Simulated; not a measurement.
# Into the barrier: ZrB₂/AlN/ZrN

The density of states of ZrB₂/AlN/ZrN, layer by layer along the current (PBE). Dotted lines bound the barrier, the dashed one is the Fermi level; the scale's end colour stands for higher values too. The parts are ZrB2 AlB2 (0001), AlN wurtzite (0001) and ZrN rock salt (111). To fit on one net, parts of the stack are strained in the plane by up to 3.8 %. The stack stands between vacuum, so its outermost layers are free surfaces. The barrier is polar; its N face lies on the left electrode.

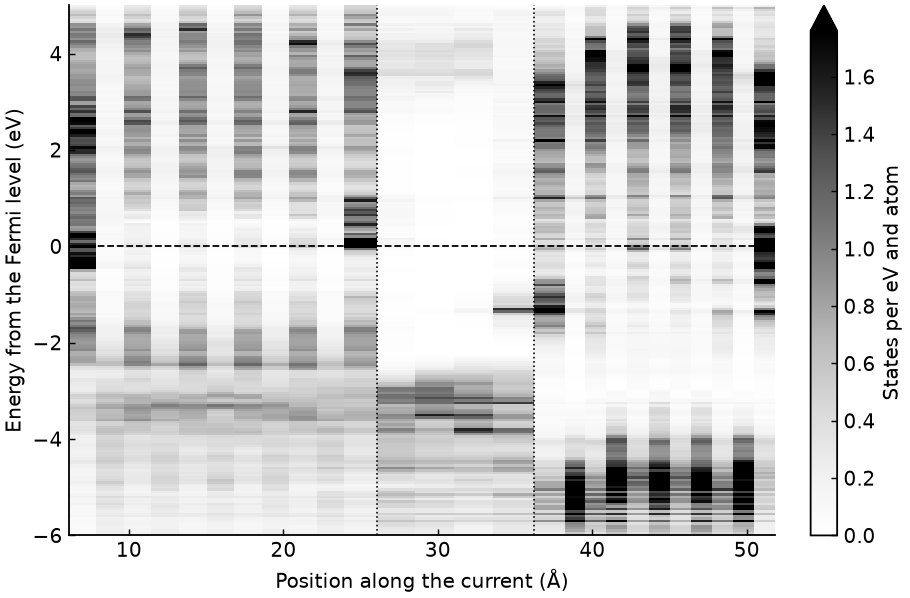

Within 0.15 eV of the Fermi level the layers inside the left electrode have 0.049 to 0.090 (B) and 0.24 to 0.39 (Zr) states per eV and atom and those inside the right one 0.11 to 0.21 (N) and 0.38 to 0.82 (Zr); the barrier's first layer has 0.10 (Al/N), its last one 0.049 (Al/N), and those between them 0.0076 to 0.012. States of a metal reach a little way into an insulator beside it; here few of them are left in the middle.

Values given without a source come from calculations.

Run time: 2.5 min on 4 threads of Arm Neoverse V1, shared host (SCF, transmission and DOS, PBE, Zr12Al4B10N9, 35 atoms, k-mesh 12×12×1, cutoff 420 eV).
